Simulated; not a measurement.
## WO: single-point calculation (part 1 of 2)

System: WO (P6₃/mmc, 8 atoms in the cell).
Method: DFT PBE+U, scalar-relativistic, plane waves, PAW, Ueff = 6.2 eV on W d, spin-polarised.

The structure was built on a prototype by a generator; it need not be a known phase. It belongs to a series of runs on one base structure; here: antiferromagnetic, doubled cell, propagation vector (0, 1/2, 0). Figures and captions count atoms from 1; the log counts them from 0 in places.

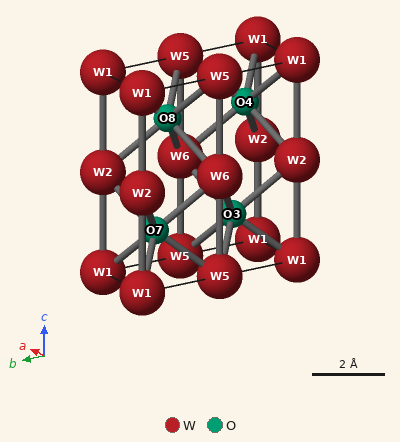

*The input geometry (ball-and-stick view of the cell of the calculation, seen at an oblique angle; atoms are numbered from 1 in the order of the input). An atom can appear more than once, as a periodic image.*

Near neighbours in the periodic cell (some may lie outside the picture): W has 6 O at 2.39 Å and 2 W at 2.84 Å; O has 6 W at 2.39 Å.

### The input
```yaml
crystal:
  lattice:
    - [3.3228092143, 0.0, 0.0]
    - [-3.3228092144, 5.755274383, 0.0]
    - [0.0, 0.0, 5.6859631443]
  atoms:
    - { symbol: W, position: [0.0, 1.0, 0.0], spin: 1.0 }
    - { symbol: W, position: [0.0, 0.0, 0.5], spin: 1.0 }
    - { symbol: O, position: [0.3333333333, 0.3333333333, 0.25] }
    - { symbol: O, position: [0.6666666667, 0.1666666667, 0.75] }
    - { symbol: W, position: [0.0, 0.5, 0.0], spin: -1.0 }
    - { symbol: W, position: [0.0, 0.5, 0.5], spin: -1.0 }
    - { symbol: O, position: [0.3333333333, 0.8333333333, 0.25] }
    - { symbol: O, position: [0.6666666667, 0.6666666667, 0.75] }
basis:
  ecutwfc: 420
kpoints:
  mp_grid: { grid: [12, 6, 8] }
hamiltonian:
  xc: pbe
  hubbard: { sites: [{ species: W, l: d, u_eff: 6.2 }] }
scf:
  occupations: { method: gaussian, width: 0.1 }
output:
  forces: true
  stress: true
  eigenvalues: true
  populations: true
magnetization:
  spin_polarized: true
```

Machine: 1 thread of Intel Xeon (Granite Rapids), 32 GiB of memory available, shared host.

Command:
```bash
dft run input.yaml --threads 1 --pin off --max-ram 2560MiB --backend cpu --events-out ev --progress --plain --runs-dir out
```

### What the program printed
```
W: projections on atomic orbitals take those of the free atom [Kr 4d10 4f14] 5s2 5p6 5d4 6s2, of charge +0.00 (hamiltonian.pseudopotentials.projection_atoms); the dataset's partial waves leave at most 6.5e-5 of an orbital's norm unspanned inside its sphere
O: projections on atomic orbitals take those of the free atom [He] 2s2 2p4, of charge +0.00 (hamiltonian.pseudopotentials.projection_atoms); the dataset's partial waves leave at most 1.9e-8 of an orbital's norm unspanned inside its sphere
Engine: dft, x86_64-unknown-linux-gnu
Pseudopotentials: kind: paw
Pseudopotential: W, paw, valence charge 14, recommended cutoff 420 eV (normal), W.paw
Pseudopotential: O, paw, valence charge 6, recommended cutoff 420 eV (normal), O.paw
Functional definition: PBE
  parameter kappa = 0.804
  parameter beta = 0.06672455060314922
  exchange = pbe_x(kappa = kappa, mu = beta*pi^2/3)
  correlation = pbe_c(beta = beta)
Crystal: 8 atoms, lattice volume = 108.737 Å³
Basis set: ecut = 420 eV, 2131 PW (Γ), exchange–correlation on 48×90×80 points (8 copies of the dense FFT grid, shifted against one another)
Bands: 51, of which v1, the nominal top of the filled ones, is band 40 counted from 1 (39 counted from 0)
Symmetry: 8 space group operations
Space group: Pmma (ITA 51), of the structure as read, at distance tolerance 4.8e-5 Å
Magnetic group: BNS 51.301 (UNI 399), of the structure as read, at distance tolerance 4.8e-5 Å
k-points: 125 of 576
Non-local potential: W, projectors of the file, l = 0: 3, l = 1: 2, l = 2: 2, l = 3: 1
Non-local potential: O, projectors of the file, l = 0: 2, l = 1: 2, l = 2: 1
PAW form: soft (Blöchl's): semilocal exchange-correlation on the pseudo side does not see the compensation charge
PAW one-centre angular grid: W, 590 points (default); XC on 64 Gauss nodes
PAW one-centre angular grid: O, 110 points (default); XC on 64 Gauss nodes
Initial density: superposition of atomic densities (chi_scale 0.1, normalization cell, long waves kept (reshape's long-wave potential 0.00 eV rms))
Starting moments: Σ|m| = 4 μB on 4 of 8 sites
Starting magnetic order: antiferromagnet; a translation exchanges its spin sublattices: spin-degenerate at every k-point
Initial wavefunctions: pseudopotential atomic-orbital guess
Functional: x = pbe(κ = 0.804, μ = 0.2195149727645171), c = pbe(β = 0.06672455060314922)
the translation (0, 0.5, 0) carries every atom to within crystal.symmetry.tolerance of an atom of its element with the starting moment reversed, but both spin channels are solved: the dense FFT box has an odd point count along it
iter 1 solved again at ethr=1.09e-3 eV; its pass at ethr=3.10e-3 eV (dr2=8.71e-1 eV) is discarded
SCF iter   1: F=—  HF=-43766.036868 eV  |F-HF|=—  |Δ(HF+E_count)|=         —  Δρ=3.49e-2 (↑3.49e-2 ↓3.49e-2)  dr2=8.69e-1  dr2_m=6.35e-1  M=-0.000 μB ∫|m|=6.227 μB  β_m=1.00  ethr=1.09e-3  ⟨swp⟩=1.0  Hψ=61817  notcnv=0
preconditioner: auto → Kerker (q_TF=auto, 2.592 Å⁻¹)  [metal: Δε(μ)=0.004 eV  Ē_g=8.579 eV  σ=0.100 eV  W_gap=0.03  n_scr=38 (ndim 8)  ℏωp=24.7 eV  f_vac=0.000  D(μ)=6.64/eV (n_scr^D=70)]
spin=Collinear: Kerker preconditioning applied to the charge; magnetization (m = ρ↑ − ρ↓) channel mixes plain (no charge-response kernel on spin).
SCF iter   2: F=—  HF=-43769.762760 eV  |F-HF|=—  |Δ(HF+E_count)|=    3.73e0  Δρ=2.59e-2 (↑2.59e-2 ↓2.59e-2)  dr2=6.52e-1  dr2_m=2.64e-1  M=-0.000 μB ∫|m|=8.095 μB  β_m=1.00  ethr=1.09e-3  ⟨swp⟩=2.8  Hψ=24033  notcnv=0  defer=35
SCF iter   3: F=—  HF=-43772.659811 eV  |F-HF|=—  |Δ(HF+E_count)|=    2.90e0  Δρ=2.10e-2 (↑2.10e-2 ↓2.10e-2)  dr2=6.63e-1  dr2_m=8.48e-2  M=-0.000 μB ∫|m|=9.028 μB  β_m=1.00  ethr=8.15e-4  ⟨swp⟩=2.2  Hψ=18058  notcnv=0  defer=624
SCF iter   4: F=—  HF=-43774.734341 eV  |F-HF|=—  |Δ(HF+E_count)|=    2.07e0  Δρ=1.17e-2 (↑1.17e-2 ↓1.17e-2)  dr2=2.15e-1  dr2_m=2.38e-2  M=0.000 μB ∫|m|=9.414 μB  β_m=1.00  ethr=8.15e-4  ⟨swp⟩=2.4  Hψ=21024  notcnv=0  defer=678
SCF iter   5: F=—  HF=-43776.141944 eV  |F-HF|=—  |Δ(HF+E_count)|=    1.41e0  Δρ=3.06e-3 (↑3.06e-3 ↓3.06e-3)  dr2=1.18e-2  dr2_m=2.32e-3  M=0.000 μB ∫|m|=9.443 μB  β_m=1.00  ethr=2.69e-4  ⟨swp⟩=2.7  Hψ=23360  notcnv=0  defer=820
SCF iter   6: F=—  HF=-43777.012590 eV  |F-HF|=—  |Δ(HF+E_count)|=   8.71e-1  Δρ=3.43e-3 (↑3.43e-3 ↓3.43e-3)  dr2=3.70e-2  dr2_m=1.23e-3  M=0.000 μB ∫|m|=9.373 μB  β_m=0.30  ethr=1.47e-5  ⟨swp⟩=2.3  Hψ=20471  notcnv=0  defer=796
SCF iter   7: F=—  HF=-43777.522316 eV  |F-HF|=—  |Δ(HF+E_count)|=   5.10e-1  Δρ=2.82e-3 (↑2.82e-3 ↓2.82e-3)  dr2=1.10e-2  dr2_m=2.14e-3  M=0.000 μB ∫|m|=9.297 μB  β_m=0.30  ethr=1.47e-5  ⟨swp⟩=2.2  Hψ=24589  notcnv=0  defer=821
SCF iter   8: F=—  HF=-43777.820645 eV  |F-HF|=—  |Δ(HF+E_count)|=   2.98e-1  Δρ=2.46e-3 (↑2.46e-3 ↓2.46e-3)  dr2=7.88e-3  dr2_m=2.75e-3  M=-0.000 μB ∫|m|=9.233 μB  β_m=0.30  ethr=1.38e-5  ⟨swp⟩=2.0  Hψ=16237  notcnv=0  defer=865
SCF iter   9: F=—  HF=-43777.997261 eV  |F-HF|=—  |Δ(HF+E_count)|=   1.77e-1  Δρ=2.01e-3 (↑2.01e-3 ↓2.01e-3)  dr2=3.50e-3  dr2_m=2.80e-3  M=-0.000 μB ∫|m|=9.177 μB  β_m=0.30  ethr=9.85e-6  ⟨swp⟩=2.0  Hψ=17914  notcnv=0  defer=866
SCF iter  10: F=—  HF=-43778.105548 eV  |F-HF|=—  |Δ(HF+E_count)|=   1.08e-1  Δρ=1.86e-3 (↑1.86e-3 ↓1.86e-3)  dr2=1.17e-3  dr2_m=2.96e-3  M=-0.000 μB ∫|m|=9.115 μB  β_m=0.30  ethr=4.37e-6  ⟨swp⟩=2.0  Hψ=18581  notcnv=0  defer=877
SCF iter  11: F=—  HF=-43778.174490 eV  |F-HF|=—  |Δ(HF+E_count)|=   6.89e-2  Δρ=1.82e-3 (↑1.82e-3 ↓1.82e-3)  dr2=3.53e-4  dr2_m=3.14e-3  M=0.000 μB ∫|m|=9.051 μB  β_m=0.30  ethr=1.46e-6  ⟨swp⟩=2.3  Hψ=19782  notcnv=0  defer=877
SCF iter  12: F=—  HF=-43778.221246 eV  |F-HF|=—  |Δ(HF+E_count)|=   4.68e-2  Δρ=1.98e-3 (↑1.98e-3 ↓1.98e-3)  dr2=1.44e-3  dr2_m=3.27e-3  M=-0.000 μB ∫|m|=8.988 μB  β_m=0.30  ethr=4.41e-7  ⟨swp⟩=3.0  Hψ=23419  notcnv=0  defer=883
SCF iter  13: F=—  HF=-43778.255926 eV  |F-HF|=—  |Δ(HF+E_count)|=   3.47e-2  Δρ=2.53e-3 (↑2.53e-3 ↓2.53e-3)  dr2=6.84e-3  dr2_m=3.14e-3  M=-0.000 μB ∫|m|=8.925 μB  β_m=0.30  ethr=4.41e-7  ⟨swp⟩=2.8  Hψ=22279  notcnv=0  defer=888
SCF iter  14: F=—  HF=-43778.281182 eV  |F-HF|=—  |Δ(HF+E_count)|=   2.53e-2  Δρ=2.55e-3 (↑2.55e-3 ↓2.55e-3)  dr2=7.37e-3  dr2_m=2.93e-3  M=-0.000 μB ∫|m|=8.871 μB  β_m=0.30  ethr=4.41e-7  ⟨swp⟩=2.2  Hψ=21314  notcnv=0  defer=890
SCF iter  15: F=—  HF=-43778.300582 eV  |F-HF|=—  |Δ(HF+E_count)|=   1.94e-2  Δρ=2.64e-3 (↑2.64e-3 ↓2.64e-3)  dr2=9.11e-3  dr2_m=2.58e-3  M=-0.000 μB ∫|m|=8.822 μB  β_m=0.30  ethr=4.41e-7  ⟨swp⟩=2.3  Hψ=18359  notcnv=0  defer=892
SCF iter  16: F=—  HF=-43778.316883 eV  |F-HF|=—  |Δ(HF+E_count)|=   1.63e-2  Δρ=3.14e-3 (↑3.14e-3 ↓3.14e-3)  dr2=1.61e-2  dr2_m=2.11e-3  M=-0.000 μB ∫|m|=8.778 μB  β_m=0.30  ethr=4.41e-7  ⟨swp⟩=2.3  Hψ=20988  notcnv=0  defer=892
SCF iter  17: F=—  HF=-43778.326278 eV  |F-HF|=—  |Δ(HF+E_count)|=   9.40e-3  Δρ=2.48e-3 (↑2.48e-3 ↓2.48e-3)  dr2=9.26e-3  dr2_m=1.79e-3  M=-0.000 μB ∫|m|=8.743 μB  β_m=0.30  ethr=4.41e-7  ⟨swp⟩=2.3  Hψ=22302  notcnv=0  defer=894
SCF iter  18: F=—  HF=-43778.333988 eV  |F-HF|=—  |Δ(HF+E_count)|=   7.71e-3  Δρ=2.18e-3 (↑2.18e-3 ↓2.18e-3)  dr2=7.29e-3  dr2_m=1.43e-3  M=-0.000 μB ∫|m|=8.714 μB  β_m=0.30  ethr=4.41e-7  ⟨swp⟩=2.0  Hψ=20804  notcnv=0  defer=901
SCF iter  19: F=—  HF=-43778.340535 eV  |F-HF|=—  |Δ(HF+E_count)|=   6.55e-3  Δρ=2.28e-3 (↑2.28e-3 ↓2.28e-3)  dr2=9.15e-3  dr2_m=1.06e-3  M=-0.000 μB ∫|m|=8.688 μB  β_m=0.30  ethr=4.41e-7  ⟨swp⟩=2.0  Hψ=16172  notcnv=0  defer=887
Mixer restart at iter 19: flushing history
spin-set hold released at iteration 19 (site moments' squared step at or under half its running peak, from the soft ceiling on): the magnetisation degrees of freedom join the quasi-Newton model from the next iteration; the mixer history was flushed
SCF iter  20: F=—  HF=-43778.344021 eV  |F-HF|=—  |Δ(HF+E_count)|=   3.49e-3  Δρ=1.87e-3 (↑1.87e-3 ↓1.87e-3)  dr2=6.09e-3  dr2_m=8.44e-4  M=-0.000 μB ∫|m|=8.668 μB  β_m=0.46  ethr=4.41e-7  ⟨swp⟩=2.1  Hψ=21226  notcnv=0  defer=883
SCF iter  21: F=—  HF=-43778.352474 eV  |F-HF|=—  |Δ(HF+E_count)|=   8.45e-3  Δρ=6.58e-4 (↑6.58e-4 ↓6.58e-4)  dr2=7.65e-4  dr2_m=1.93e-4  M=-0.000 μB ∫|m|=8.597 μB  β_m=0.82  ethr=4.41e-7  ⟨swp⟩=3.0  Hψ=25677  notcnv=0  defer=883
SCF iter  22: F=—  HF=-43778.354789 eV  |F-HF|=—  |Δ(HF+E_count)|=   2.32e-3  Δρ=2.28e-4 (↑2.28e-4 ↓2.28e-4)  dr2=1.19e-4  dr2_m=1.92e-5  M=-0.000 μB ∫|m|=8.558 μB  β_m=0.91  ethr=4.41e-7  ⟨swp⟩=2.3  Hψ=23912  notcnv=0  defer=954
SCF iter  23: F=—  HF=-43778.355206 eV  |F-HF|=—  |Δ(HF+E_count)|=   4.17e-4  Δρ=1.92e-4 (↑1.92e-4 ↓1.92e-4)  dr2=8.29e-5  dr2_m=1.09e-5  M=-0.000 μB ∫|m|=8.557 μB  β_m=0.96  ethr=1.49e-7  ⟨swp⟩=2.3  Hψ=21479  notcnv=0  defer=938
SCF iter  24: F=—  HF=-43778.355570 eV  |F-HF|=—  |Δ(HF+E_count)|=   3.64e-4  Δρ=1.65e-4 (↑1.65e-4 ↓1.65e-4)  dr2=7.11e-5  dr2_m=6.31e-6  M=0.000 μB ∫|m|=8.554 μB  β_m=0.98  ethr=1.04e-7  ⟨swp⟩=2.7  Hψ=22970  notcnv=0  defer=952
SCF iter  25: F=—  HF=-43778.355867 eV  |F-HF|=—  |Δ(HF+E_count)|=   2.96e-4  Δρ=7.58e-5 (↑7.58e-5 ↓7.58e-5)  dr2=1.41e-5  dr2_m=2.52e-6  M=0.000 μB ∫|m|=8.549 μB  β_m=0.99  ethr=8.89e-8  ⟨swp⟩=3.0  Hψ=24760  notcnv=0  defer=950
SCF iter  26: F=—  HF=-43778.355952 eV  |F-HF|=—  |Δ(HF+E_count)|=   8.49e-5  Δρ=3.29e-5 (↑3.29e-5 ↓3.29e-5)  dr2=4.83e-7  dr2_m=9.46e-7  M=-0.000 μB ∫|m|=8.549 μB  β_m=0.99  ethr=1.76e-8  ⟨swp⟩=3.0  Hψ=25220  notcnv=0  defer=952
SCF iter  27: F=—  HF=-43778.355977 eV  |F-HF|=—  |Δ(HF+E_count)|=   2.49e-5  Δρ=2.21e-5 (↑2.21e-5 ↓2.21e-5)  dr2=3.70e-7  dr2_m=3.99e-7  M=0.000 μB ∫|m|=8.546 μB  β_m=1.00  ethr=6.03e-10  ⟨swp⟩=4.1  Hψ=29884  notcnv=0  defer=961
SCF iter  28: F=—  HF=-43778.355988 eV  |F-HF|=—  |Δ(HF+E_count)|=   1.16e-5  Δρ=1.49e-5 (↑1.49e-5 ↓1.49e-5)  dr2=2.24e-7  dr2_m=1.63e-7  M=-0.000 μB ∫|m|=8.547 μB  β_m=1.00  ethr=4.62e-10  ⟨swp⟩=3.3  Hψ=26926  notcnv=0  defer=961
SCF iter  29: F=—  HF=-43778.355995 eV  |F-HF|=—  |Δ(HF+E_count)|=   7.01e-6  Δρ=8.03e-6 (↑7.94e-6 ↓8.03e-6)  dr2=1.34e-7  dr2_m=2.37e-8  M=0.000 μB ∫|m|=8.547 μB  β_m=1.00  ethr=2.79e-10  ⟨swp⟩=3.8  Hψ=28222  notcnv=0  defer=961
SCF iter  30: F=-43778.355996 eV  HF=-43778.355996 eV  |F-HF|=2.00e-8  |Δ(HF+E_count)|=   7.88e-7  Δρ=3.97e-6 (↑3.97e-6 ↓3.81e-6)  dr2=3.78e-8  dr2_m=3.61e-9  M=-0.000 μB ∫|m|=8.546 μB  ethr=1.25e-10  ⟨swp⟩=12.6  Hψ=58083  notcnv=0
SCF 1 converged in 30 iterations: F = -43778.355996 eV  dr2 = 3.78e-8
  greatest PAW one-centre occupation: 1.000 electrons in one spin orbital (limit 2), on the W atom at site 1 (counted from 0), in its partial waves of l = 0
Symmetry: 4 space group operations
```

The PBE+U single point behind this (8 atoms in its input) took 3.3 min (wall time) on one thread of Intel Xeon 6975P-C (Granite Rapids). The machine was shared, so the time is rough. The program was a development build.
